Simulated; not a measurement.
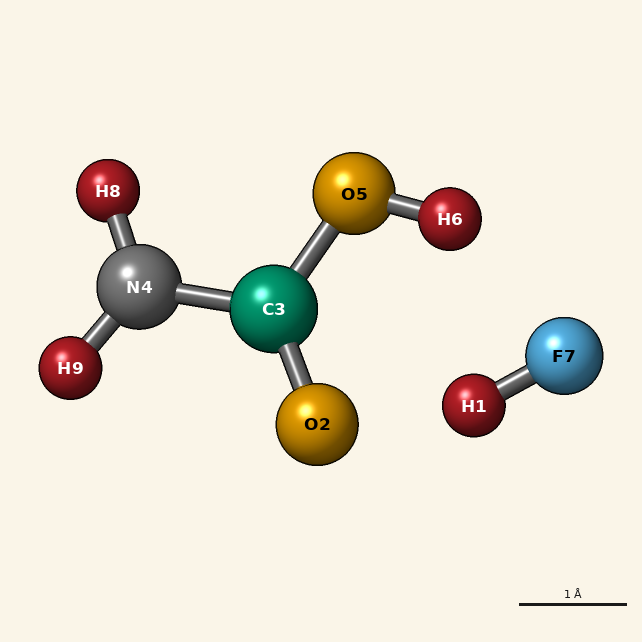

The computed structure is the end point of a PBE0-D4/def2-TZVP optimisation.

Which hydrogen bonds does the structure hold? Count O, N, F, S and Cl donors.

| D–H···A | D–H (Å) | H···A (Å) | angle (°) | kind |
| --- | --- | --- | --- | --- |
| F7–H1···O2 | 0.97 | 1.52 | 157 | intermolecular |
| O5–H6···F7 | 0.98 | 1.79 | 147 | intermolecular |

A run of the PBE0-D4/def2-TZVP calculation behind this (9 atoms in its input) took 21 s of wall time on 4 threads of Arm Neoverse V1. The host was shared, and the program was a development build.
